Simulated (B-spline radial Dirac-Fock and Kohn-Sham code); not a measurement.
The ion Md²⁺, configuration [Rn] 5f13. Method: Dirac–Fock ΔSCF energies in intermediate coupling of the two holes, Coulomb rates, valence shells as spectators (computed with a B-spline radial code).

A figure with this caption is to be made: «The Auger multiplet of an L3 hole with both final holes in M45, broadened by 5.0 eV full width. Kinetic energies count from the vacuum level; very weak lines are left out. Lines are named by their largest jj component, which in light atoms can differ from the customary names.» What will it show?

The strongest line is L3-M4M5 J=4 at 11.704 keV (47 % of the multiplet), followed by L3-M5M5 J=4 at 11.996 keV (26 %), L3-M4M5 J=3 at 11.726 keV (8.1 %), L3-M5M5 J=2 at 11.984 keV (7.7 %). The lines shown span 11.41 keV to 12.00 keV.

Here it is:

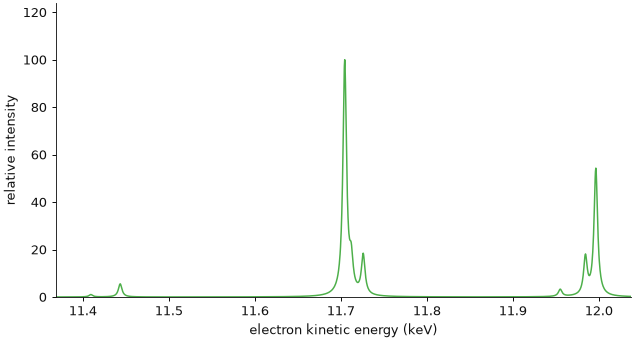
